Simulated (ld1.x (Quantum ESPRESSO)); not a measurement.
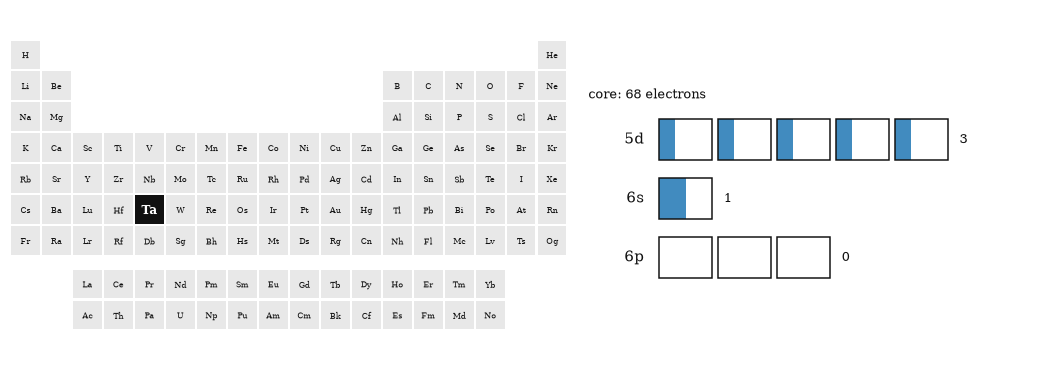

Left, the place of tantalum in the periodic table; right, the valence shells of the reference configuration: a box for each of the 2l + 1 orbitals, shaded by the share of the shell that is filled, with the electron count at the right.

**Ta: pseudopotential generation (part 1 of 2)**

- system: tantalum (Ta, Z = 73), core [Xe] 4f14, reference valence 5d3 6s1 6p0 (an ion of charge +1), valence charge 5.
- method: TM potential, LDA (PZ), scalar-relativistic, made with ld1.x (Quantum ESPRESSO) 7.5

### Input file
```
 &input
   title='Ta', zed=73., rel=1, dft='PZ', iswitch=3,
   config='[Xe] 4f14 5d3 6s1 6p0',
   nld=3, rlderiv=3.05, eminld=-3.0, emaxld=5.0, deld=0.02
 /
 &inputp
   pseudotype=2, tm=.true., lloc=2,
   nlcc=.false.,
   file_pseudopw='Ta.UPF', file_wfcaegen='ae.wfc', file_wfcncgen='nc.wfc', file_beta='beta', file_chi='chi'
 /
3
6S  1  0   1.00   0.00  2.80  2.80  0.0
6P  2  1   0.00   0.00  2.50  2.50  0.0
5D  3  2   3.00   0.00  2.20  2.20  0.0
 &test
   configts(1)='5d3 6s1 6p0'
 /
```

### Input of the test run
```
 &input
   title='Ta', zed=73., rel=1, dft='PZ', iswitch=2,
   config='[Xe] 4f14 5d3 6s1 6p0'
 /
 &test
   file_pseudo='Ta.UPF', nconf=10,
   configts(1)='5d3 6s1 6p0',
   configts(2)='5d3 6s2 6p0',
   configts(3)='5d3 6s0 6p0',
   configts(4)='5d2 6s0 6p0',
   configts(5)='5d1 6s0 6p0',
   configts(6)='5d3 6s0 6p2',
   configts(7)='5d2 6s2 6p0',
   configts(8)='5d4 6s1 6p0',
   configts(9)='5d3 6s1 6p0', lsdts(9)=1,
   configts(10)='5d3 6s2 6p0', lsdts(10)=1
 /
```

Hardware: 1 CPU thread, shared host.

Launched with:
```bash
ld1.x < Ta.in > Ta.out
```

### Log
```
     Program LD1 v.7.5
     --------------------------- All-electron run ----------------------------

     Ta
     scalar relativistic calculation

     atomic number is 73.00
     dft =PZ   lsd =0 sic =0 latt =0  beta=0.20 tr2=1.0E-14
     Exchange-correlation= PZ
                           (   1   1   0   0   0   0   0)
     mesh =1273 r(mesh) = 100.43799 a.u. xmin = -7.00 dx = 0.01250
     1 Ry =  13.60569312 eV, c = 137.03599908

     n l     nl                  e(Ry)          e(Ha)          e(eV)
     1 0     1S 1( 2.00)     -4948.0813     -2474.0406    -67322.0754
     2 0     2S 1( 2.00)      -850.6616      -425.3308    -11573.8402
     2 1     2P 1( 6.00)      -745.8030      -372.9015    -10147.1666
     3 0     3S 1( 2.00)      -195.2469       -97.6234     -2656.4688
     3 1     3P 1( 6.00)      -164.0646       -82.0323     -2232.2123
     4 0     4S 1( 2.00)       -40.1852       -20.0926      -546.7470
     4 1     4P 1( 6.00)       -29.9517       -14.9759      -407.5139
     3 2     3D 1(10.00)      -127.6208       -63.8104     -1736.3689
     5 0     5S 1( 2.00)        -5.9153        -2.9577       -80.4824
     5 1     5P 1( 6.00)        -3.4440        -1.7220       -46.8573
     4 2     4D 1(10.00)       -16.8535        -8.4267      -229.3034
     4 3     4F 1(14.00)        -2.3687        -1.1843       -32.2272
     5 2     5D 1( 3.00)        -0.7908        -0.3954       -10.7599
     6 0     6S 1( 1.00)        -0.8757        -0.4378       -11.9139
     6 1     6P 1( 0.00)        -0.4990        -0.2495        -6.7887

     final scf error:  3.1E-15 reached in  26 iterations

     Etot =  -31190.058534 Ry,  -15595.029267 Ha, -424362.364899 eV

     Ekin =   34266.539716 Ry,   17133.269858 Ha,  466220.023768 eV
     Encl =  -77014.489825 Ry,  -38507.244913 Ha,-1047835.514585 eV
     Eh   =   12169.296669 Ry,    6084.648335 Ha,  165571.716002 eV
     Exc  =    -611.405094 Ry,    -305.702547 Ha,   -8318.590085 eV

     normalization and overlap integrals

     s(1S/1S) =  1.000000  <r> =   0.0187  <r2> =    0.0005  r(max) =   0.0116
     s(2S/2S) =  1.000000  <r> =   0.0790  <r2> =    0.0074  r(max) =   0.0670
     s(2P/2P) =  1.000000  <r> =   0.0706  <r2> =    0.0061  r(max) =   0.0549
     s(3S/3S) =  1.000000  <r> =   0.2050  <r2> =    0.0480  r(max) =   0.1891
     s(3P/3P) =  1.000000  <r> =   0.2050  <r2> =    0.0487  r(max) =   0.1868
     s(4S/4S) =  1.000000  <r> =   0.4590  <r2> =    0.2379  r(max) =   0.4315
     s(4P/4P) =  1.000000  <r> =   0.4880  <r2> =    0.2710  r(max) =   0.4480
     s(3D/3D) =  1.000000  <r> =   0.1857  <r2> =    0.0404  r(max) =   0.1510
     s(5S/5S) =  1.000000  <r> =   1.0996  <r2> =    1.3602  r(max) =   0.9847
     s(5P/5P) =  1.000000  <r> =   1.2936  <r2> =    1.9015  r(max) =   1.1298
     s(4D/4D) =  1.000000  <r> =   0.5233  <r2> =    0.3177  r(max) =   0.4593
     s(4F/4F) =  1.000000  <r> =   0.6393  <r2> =    0.5208  r(max) =   0.4424
     s(5D/5D) =  1.000000  <r> =   2.1008  <r2> =    5.2854  r(max) =   1.5833
     s(6S/6S) =  1.000000  <r> =   3.0480  <r2> =   10.4644  r(max) =   2.6433
     s(6P/6P) =  1.000000  <r> =   3.9825  <r2> =   17.9249  r(max) =   3.4368

     ------------------------ End of All-electron run ------------------------

     --------------------- Generating NC pseudopotential ---------------------

      Generating local pot.: lloc=2, matching radius rcloc =   2.2000

      Wfc   6S  rcut= 2.814  Using Troullier-Martins method

      Wfc   6P  rcut= 2.483  Using Troullier-Martins method

     ------------------- End of pseudopotential generation -------------------

     --------------------------- All-electron run ----------------------------

     Ta
     scalar relativistic calculation

     atomic number is 73.00
     dft =PZ   lsd =0 sic =0 latt =0  beta=0.20 tr2=1.0E-14
     Exchange-correlation= PZ
                           (   1   1   0   0   0   0   0)
     mesh =1273 r(mesh) = 100.43799 a.u. xmin = -7.00 dx = 0.01250
     1 Ry =  13.60569312 eV, c = 137.03599908

     n l     nl                  e(Ry)          e(Ha)          e(eV)
     1 0     1S 1( 2.00)     -4948.0813     -2474.0406    -67322.0754
     2 0     2S 1( 2.00)      -850.6616      -425.3308    -11573.8402
     2 1     2P 1( 6.00)      -745.8030      -372.9015    -10147.1666
     3 0     3S 1( 2.00)      -195.2469       -97.6234     -2656.4688
     3 1     3P 1( 6.00)      -164.0646       -82.0323     -2232.2123
     4 0     4S 1( 2.00)       -40.1852       -20.0926      -546.7470
     4 1     4P 1( 6.00)       -29.9517       -14.9759      -407.5139
     3 2     3D 1(10.00)      -127.6208       -63.8104     -1736.3689
     5 0     5S 1( 2.00)        -5.9153        -2.9577       -80.4824
     5 1     5P 1( 6.00)        -3.4440        -1.7220       -46.8573
     4 2     4D 1(10.00)       -16.8535        -8.4267      -229.3034
     4 3     4F 1(14.00)        -2.3687        -1.1843       -32.2272
     5 2     5D 1( 3.00)        -0.7908        -0.3954       -10.7599
     6 0     6S 1( 1.00)        -0.8757        -0.4378       -11.9139
     6 1     6P 1( 0.00)        -0.4990        -0.2495        -6.7887

     final scf error:  3.1E-15 reached in  26 iterations

     Etot =  -31190.058534 Ry,  -15595.029267 Ha, -424362.364899 eV

     Ekin =   34266.539716 Ry,   17133.269858 Ha,  466220.023768 eV
     Encl =  -77014.489825 Ry,  -38507.244913 Ha,-1047835.514585 eV
     Eh   =   12169.296669 Ry,    6084.648335 Ha,  165571.716002 eV
     Exc  =    -611.405094 Ry,    -305.702547 Ha,   -8318.590085 eV

     normalization and overlap integrals

     s(1S/1S) =  1.000000  <r> =   0.0187  <r2> =    0.0005  r(max) =   0.0116
     s(2S/2S) =  1.000000  <r> =   0.0790  <r2> =    0.0074  r(max) =   0.0670
     s(2P/2P) =  1.000000  <r> =   0.0706  <r2> =    0.0061  r(max) =   0.0549
     s(3S/3S) =  1.000000  <r> =   0.2050  <r2> =    0.0480  r(max) =   0.1891
     s(3P/3P) =  1.000000  <r> =   0.2050  <r2> =    0.0487  r(max) =   0.1868
     s(4S/4S) =  1.000000  <r> =   0.4590  <r2> =    0.2379  r(max) =   0.4315
     s(4P/4P) =  1.000000  <r> =   0.4880  <r2> =    0.2710  r(max) =   0.4480
     s(3D/3D) =  1.000000  <r> =   0.1857  <r2> =    0.0404  r(max) =   0.1510
     s(5S/5S) =  1.000000  <r> =   1.0996  <r2> =    1.3602  r(max) =   0.9847
     s(5P/5P) =  1.000000  <r> =   1.2936  <r2> =    1.9015  r(max) =   1.1298
     s(4D/4D) =  1.000000  <r> =   0.5233  <r2> =    0.3177  r(max) =   0.4593
     s(4F/4F) =  1.000000  <r> =   0.6393  <r2> =    0.5208  r(max) =   0.4424
     s(5D/5D) =  1.000000  <r> =   2.1008  <r2> =    5.2854  r(max) =   1.5833
     s(6S/6S) =  1.000000  <r> =   3.0480  <r2> =   10.4644  r(max) =   2.6433
     s(6P/6P) =  1.000000  <r> =   3.9825  <r2> =   17.9249  r(max) =   3.4368

     ------------------------ End of All-electron run ------------------------

     Computing logarithmic derivative in   3.05204
     Computing logarithmic derivative in   3.05204
     Computing the partial wave expansion
     R is outside the sphere for l=    0 j= 0.00
     R is outside the sphere for l=    1 j= 0.00
       no projector for channel:   2

     ---------------------- Testing the pseudopotential ----------------------

     Ta
     scalar relativistic calculation

     atomic number is 73.00   valence charge is  5.00
     dft =PZ   lsd =0 sic =0 latt =0  beta=0.20 tr2=1.0E-14
     mesh =1273 r(mesh) = 100.43799 xmin = -7.00 dx = 0.01250

     n l     nl             e AE (Ry)        e PS (Ry)    De AE-PS (Ry)
     3 2     5D   1( 3.00)       -0.79084       -0.79084        0.00000
     1 0     6S   1( 1.00)       -0.87565       -0.87565        0.00000
     2 1     6P   1( 0.00)       -0.49896       -0.49896       -0.00000

     eps = 3.7E-15  iter =  6

     Etot =  -31190.058534 Ry,  -15595.029267 Ha, -424362.364899 eV
     Etotps =    -8.830935 Ry,      -4.415468 Ha,    -120.150995 eV

     Ekin =       9.070216 Ry,       4.535108 Ha,     123.406578 eV
     Encl =     -22.564067 Ry,     -11.282033 Ha,    -306.999769 eV
     Ehrt =       6.196117 Ry,       3.098058 Ha,      84.302465 eV
     Ecxc =      -2.023003 Ry,      -1.011502 Ha,     -27.524364 eV
     Epseu=       0.489802 Ry,       0.244901 Ha,       6.664095 eV

     ---------------------- End of pseudopotential test ----------------------
```

### Output of the test run (extracts)
```
     ---------------------- Testing the pseudopotential ----------------------

     Ta
     scalar relativistic calculation

     atomic number is 73.00   valence charge is  5.00
     dft =PZ   lsd =0 sic =0 latt =0  beta=0.20 tr2=1.0E-14
     mesh =1273 r(mesh) = 100.43799 xmin = -7.00 dx = 0.01250

     n l     nl             e AE (Ry)        e PS (Ry)    De AE-PS (Ry)
     3 2     5D   1( 3.00)       -0.79084       -0.79084        0.00000
     1 0     6S   1( 1.00)       -0.87565       -0.87565        0.00000
     2 1     6P   1( 0.00)       -0.49896       -0.49896       -0.00000

     eps = 3.3E-15  iter =  6

     Etot =  -31190.058534 Ry,  -15595.029267 Ha, -424362.364899 eV
     Etotps =    -8.830935 Ry,      -4.415468 Ha,    -120.150995 eV

     Ekin =       9.070216 Ry,       4.535108 Ha,     123.406577 eV
     Encl =     -22.564067 Ry,     -11.282033 Ha,    -306.999769 eV
     Ehrt =       6.196117 Ry,       3.098058 Ha,      84.302465 eV
     Ecxc =      -2.023003 Ry,      -1.011502 Ha,     -27.524364 eV
     Epseu=       0.489802 Ry,       0.244901 Ha,       6.664095 eV

     ---------------------- End of pseudopotential test ----------------------

     ---------------------- Testing the pseudopotential ----------------------

     Ta
     scalar relativistic calculation

     atomic number is 73.00   valence charge is  5.00
     dft =PZ   lsd =0 sic =0 latt =0  beta=0.20 tr2=1.0E-14
     mesh =1273 r(mesh) = 100.43799 xmin = -7.00 dx = 0.01250

     n l     nl             e AE (Ry)        e PS (Ry)    De AE-PS (Ry)
     3 2     5D   1( 3.00)       -0.27820       -0.27902        0.00082
     1 0     6S   1( 2.00)       -0.41309       -0.41448        0.00139
     2 1     6P   1( 0.00)       -0.10893       -0.10558       -0.00335

     eps = 4.5E-16  iter = 11

     Etot =  -31190.698092 Ry,  -15595.349046 Ha, -424371.066530 eV
     Etotps =    -9.471624 Ry,      -4.735812 Ha,    -128.868008 eV
     dEtot_ae =      -0.639558 Ry
     dEtot_ps =      -0.640689 Ry,   Delta E=       0.001131 Ry

     Ekin =       8.642366 Ry,       4.321183 Ha,     117.585376 eV
     Encl =     -25.062319 Ry,     -12.531160 Ha,    -340.990228 eV
     Ehrt =       8.533213 Ry,       4.266607 Ha,     116.100280 eV
     Ecxc =      -2.402386 Ry,      -1.201193 Ha,     -32.686121 eV
     Epseu=       0.817502 Ry,       0.408751 Ha,      11.122685 eV

     ---------------------- End of pseudopotential test ----------------------

     ---------------------- Testing the pseudopotential ----------------------

     Ta
     scalar relativistic calculation

     atomic number is 73.00   valence charge is  5.00
     dft =PZ   lsd =0 sic =0 latt =0  beta=0.20 tr2=1.0E-14
     mesh =1273 r(mesh) = 100.43799 xmin = -7.00 dx = 0.01250

     n l     nl             e AE (Ry)        e PS (Ry)    De AE-PS (Ry)
     3 2     5D   1( 3.00)       -1.36942       -1.36522       -0.00419
     1 0     6S   1( 0.00)       -1.37982       -1.37402       -0.00580  !
     2 1     6P   1( 0.00)       -0.93318       -0.92637       -0.00681  !

     eps = 2.9E-16  iter =  7

     Etot =  -31188.933361 Ry,  -15594.466681 Ha, -424347.056147 eV
     Etotps =    -7.707714 Ry,      -3.853857 Ha,    -104.868797 eV
     dEtot_ae =       1.125173 Ry
     dEtot_ps =       1.123221 Ry,   Delta E=       0.001952 Ry

     Ekin =       9.450693 Ry,       4.725347 Ha,     128.583232 eV
     Encl =     -19.636635 Ry,      -9.818318 Ha,    -267.170036 eV
     Ehrt =       4.106412 Ry,       2.053206 Ha,      55.870577 eV
     Ecxc =      -1.628184 Ry,      -0.814092 Ha,     -22.152570 eV

     ---------------------- End of pseudopotential test ----------------------

     ---------------------- Testing the pseudopotential ----------------------

     Ta
     scalar relativistic calculation

     atomic number is 73.00   valence charge is  5.00
     dft =PZ   lsd =0 sic =0 latt =0  beta=0.20 tr2=1.0E-14
     mesh =1273 r(mesh) = 100.43799 xmin = -7.00 dx = 0.01250

     n l     nl             e AE (Ry)        e PS (Ry)    De AE-PS (Ry)
     3 2     5D   1( 2.00)       -2.16480       -2.15221       -0.01259  !
     1 0     6S   1( 0.00)       -2.01785       -2.00086       -0.01699  !
     2 1     6P   1( 0.00)       -1.48196       -1.46657       -0.01539  !

     eps = 1.1E-15  iter =  7

     Etot =  -31187.174739 Ry,  -15593.587370 Ha, -424323.128874 eV
     Etotps =    -5.956174 Ry,      -2.978087 Ha,     -81.037881 eV
     dEtot_ae =       2.883795 Ry
     dEtot_ps =       2.874761 Ry,   Delta E=       0.009034 Ry

     Ekin =       7.094561 Ry,       3.547281 Ha,      96.526421 eV
     Encl =     -13.984057 Ry,      -6.992028 Ha,    -190.262785 eV
     Ehrt =       1.964325 Ry,       0.982162 Ha,      26.726002 eV
     Ecxc =      -1.031004 Ry,      -0.515502 Ha,     -14.027519 eV

     ---------------------- End of pseudopotential test ----------------------

     ---------------------- Testing the pseudopotential ----------------------

     Ta
     scalar relativistic calculation

     atomic number is 73.00   valence charge is  5.00
     dft =PZ   lsd =0 sic =0 latt =0  beta=0.20 tr2=1.0E-14
     mesh =1273 r(mesh) = 100.43799 xmin = -7.00 dx = 0.01250

     n l     nl             e AE (Ry)        e PS (Ry)    De AE-PS (Ry)
     3 2     5D   1( 1.00)       -3.04770       -2.99703       -0.05067  !
     1 0     6S   1( 0.00)       -2.71353       -2.95892        0.24539  !
     2 1     6P   1( 0.00)       -2.09105       -2.39381        0.30276  !

     eps = 4.0E-15  iter =  5

     Etot =  -31184.575545 Ry,  -15592.287773 Ha, -424287.765036 eV
     Etotps =    -3.383424 Ry,      -1.691712 Ha,     -46.033829 eV
     dEtot_ae =       5.482989 Ry
     dEtot_ps =       5.447511 Ry,   Delta E=       0.035478 Ry

     Ekin =       3.908047 Ry,       1.954024 Ha,      53.171693 eV
     Encl =      -7.369522 Ry,      -3.684761 Ha,    -100.267452 eV
     Ehrt =       0.519844 Ry,       0.259922 Ha,       7.072832 eV
     Ecxc =      -0.441793 Ry,      -0.220897 Ha,      -6.010902 eV

     ---------------------- End of pseudopotential test ----------------------

     ---------------------- Testing the pseudopotential ----------------------

     Ta
     scalar relativistic calculation

     atomic number is 73.00   valence charge is  5.00
     dft =PZ   lsd =0 sic =0 latt =0  beta=0.20 tr2=1.0E-14
     mesh =1273 r(mesh) = 100.43799 xmin = -7.00 dx = 0.01250

     n l     nl             e AE (Ry)        e PS (Ry)    De AE-PS (Ry)
     3 2     5D   1( 3.00)       -0.46129       -0.45753       -0.00376
     1 0     6S   1( 0.00)       -0.54806       -0.54594       -0.00212
     2 1     6P   1( 2.00)       -0.20567       -0.20522       -0.00045

     eps = 3.4E-16  iter = 12

     Etot =  -31190.052293 Ry,  -15595.026146 Ha, -424362.279983 eV
     Etotps =    -8.825337 Ry,      -4.412669 Ha,    -120.074833 eV
     dEtot_ae =       0.006241 Ry
     dEtot_ps =       0.005598 Ry,   Delta E=       0.000643 Ry

     Ekin =       9.437637 Ry,       4.718819 Ha,     128.405598 eV
     Encl =     -24.217054 Ry,     -12.108527 Ha,    -329.489810 eV
     Ehrt =       7.706415 Ry,       3.853208 Ha,     104.851122 eV
     Ecxc =      -2.194216 Ry,      -1.097108 Ha,     -29.853828 eV
     Epseu=       0.441880 Ry,       0.220940 Ha,       6.012085 eV

     ---------------------- End of pseudopotential test ----------------------

     ---------------------- Testing the pseudopotential ----------------------

     Ta
     scalar relativistic calculation

     atomic number is 73.00   valence charge is  5.00
     dft =PZ   lsd =0 sic =0 latt =0  beta=0.20 tr2=1.0E-14
     mesh =1273 r(mesh) = 100.43799 xmin = -7.00 dx = 0.01250

     n l     nl             e AE (Ry)        e PS (Ry)    De AE-PS (Ry)
     3 2     5D   1( 2.00)       -0.90912       -0.90942        0.00030
     1 0     6S   1( 2.00)       -0.93930       -0.94018        0.00088
     2 1     6P   1( 0.00)       -0.53868       -0.53731       -0.00137

     eps = 3.9E-15  iter =  9

     Etot =  -31190.116610 Ry,  -15595.058305 Ha, -424363.155068 eV
     Etotps =    -8.889275 Ry,      -4.444637 Ha,    -120.944745 eV
     dEtot_ae =      -0.058076 Ry
     dEtot_ps =      -0.058340 Ry,   Delta E=       0.000263 Ry

     Ekin =       6.884605 Ry,       3.442302 Ha,      93.669821 eV
     Encl =     -20.702370 Ry,     -10.351185 Ha,    -281.670089 eV
     Ehrt =       5.762751 Ry,       2.881375 Ha,      78.406215 eV
     Ecxc =      -1.892412 Ry,      -0.946206 Ha,     -25.747583 eV
     Epseu=       1.058152 Ry,       0.529076 Ha,      14.396890 eV

     ---------------------- End of pseudopotential test ----------------------

     ---------------------- Testing the pseudopotential ----------------------

     Ta
     scalar relativistic calculation

     atomic number is 73.00   valence charge is  5.00
     dft =PZ   lsd =0 sic =0 latt =0  beta=0.20 tr2=1.0E-14
     mesh =1273 r(mesh) = 100.43799 xmin = -7.00 dx = 0.01250

     n l     nl             e AE (Ry)        e PS (Ry)    De AE-PS (Ry)
     3 2     5D   1( 4.00)       -0.20834       -0.20841        0.00007
     1 0     6S   1( 1.00)       -0.37965       -0.38090        0.00125
     2 1     6P   1( 0.00)       -0.09665       -0.09665        0.00000

     eps = 3.6E-15  iter = 10

     Etot =  -31190.544299 Ry,  -15595.272149 Ha, -424368.974069 eV
     Etotps =    -9.316702 Ry,      -4.658351 Ha,    -126.760183 eV
     dEtot_ae =      -0.485765 Ry
     dEtot_ps =      -0.485766 Ry,   Delta E=       0.000001 Ry

     Ekin =      10.243286 Ry,       5.121643 Ha,     139.367005 eV
     Encl =     -26.306631 Ry,     -13.153316 Ha,    -357.919955 eV
     Ehrt =       8.856808 Ry,       4.428404 Ha,     120.503014 eV
     Ecxc =      -2.488754 Ry,      -1.244377 Ha,     -33.861229 eV
     Epseu=       0.378590 Ry,       0.189295 Ha,       5.150982 eV

     ---------------------- End of pseudopotential test ----------------------
```

(Continued in part 2.) Outcome of the run: generated, with a ghost state.

Timing: the run behind this took 1.7 s of wall time on one thread (processor not recorded).
